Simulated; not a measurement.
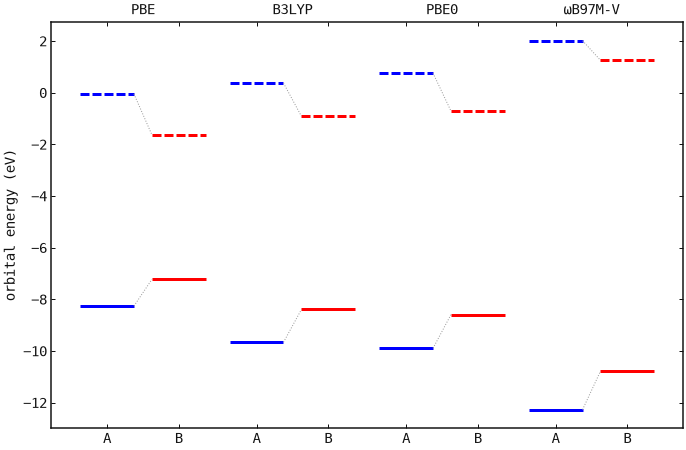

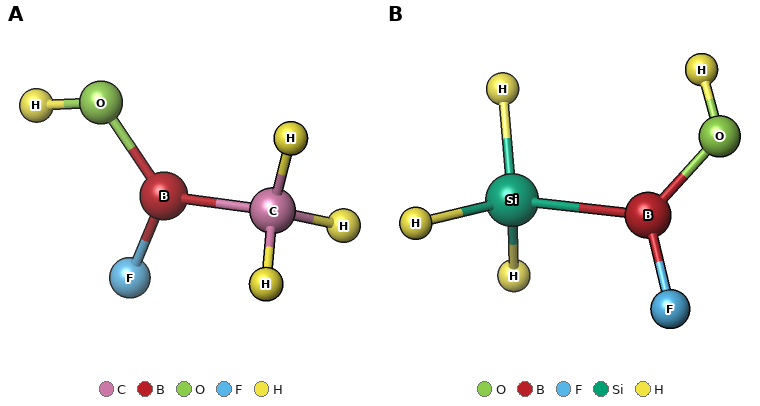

One change: A, CH₄BFO (SMILES CB(O)F), becomes B, BSiH₄OF (SMILES OB(F)[SiH3]). CH₃ on B is replaced by SiH₃. HOMO (solid) and LUMO (dashed) computed in def2-TZVPP at PBE0-D4/def2-TZVP geometries, both minima by their frequencies, gas phase. Empty levels above zero depend strongly on the basis.

**What does the change do to HOMO and LUMO?**

PBE: the HOMO rises by 1.03 eV, the LUMO falls by 1.58 eV, and the separation goes from 8.21 to 5.60 eV. B3LYP: the HOMO rises by 1.27 eV, the LUMO falls by 1.29 eV, and the separation goes from 10.04 to 7.48 eV. PBE0: the HOMO rises by 1.30 eV, the LUMO falls by 1.47 eV, and the separation goes from 10.65 to 7.88 eV. ωB97M-V: the HOMO rises by 1.49 eV, the LUMO falls by 0.76 eV, and the separation goes from 14.29 to 12.04 eV.

**Do the functionals agree on the effect?**

They agree on the direction for both levels; the HOMO shift lies between 1.03 and 1.49 eV and the LUMO shift between −1.58 and −0.76 eV, while the separations themselves differ by up to 6.4 eV between functionals.
